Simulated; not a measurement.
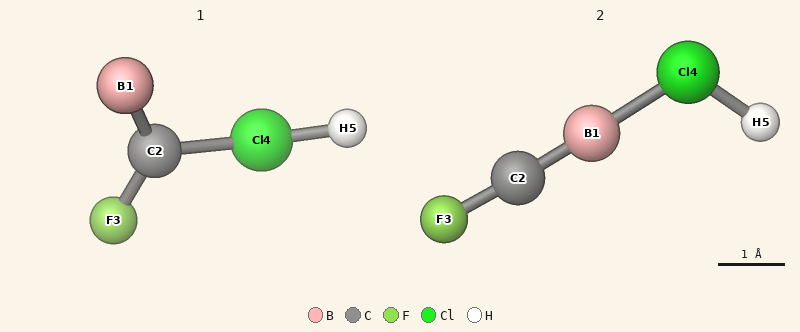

Two geometries of CHBClF, drawn at one scale. One is the start of a relaxation, the other its converged end. A ball-and-stick model, seen at a tilt.

Level of theory: RKS PBE-D4/def2-SVP. (force threshold 0.03 eV/Å; at most 250 steps)

**Which of the two is the end point?**

Structure 2 is the relaxed one. B1 moves most after the best rigid fit: 1.53 Å. By element the largest moves are B 1.53 Å, Cl 1.23 Å, F 1.13 Å, C 0.70 Å, H 0.22 Å. Near-neighbour distances that change, for instance: C2–Cl4 1.724 → 3.066 Å, B1–Cl4 2.635 → 1.747 Å, B1–C2 1.394 → 1.319 Å, Cl4–H5 1.330 → 1.399 Å. New bonds form, among them: B1–Cl4 (2.64 → 1.75 Å). Bonds break, among them: C2–Cl4 (1.72 → 3.07 Å). Bond angles that change, for instance: B1–C2–F3 130.3° → 177.5°. Over 25 accepted moves (29 points after the start) the energy falls by 3.141 eV. Largest force component: 3.9 eV/Å at the start, 0.018 eV/Å at the end. The line search rejected the trial steps at points 6, 11, 17, 27 of the run, counted from 0.

The run behind this (5 atoms in its input) took 23 s (wall time) on 2 threads of Intel Xeon Platinum 8488C. Launch command: `dft run in.yaml --threads 2 --pin off --events-out ev --progress --plain --max-ram 4352MiB`. The host was shared with other jobs. The program was a development build.
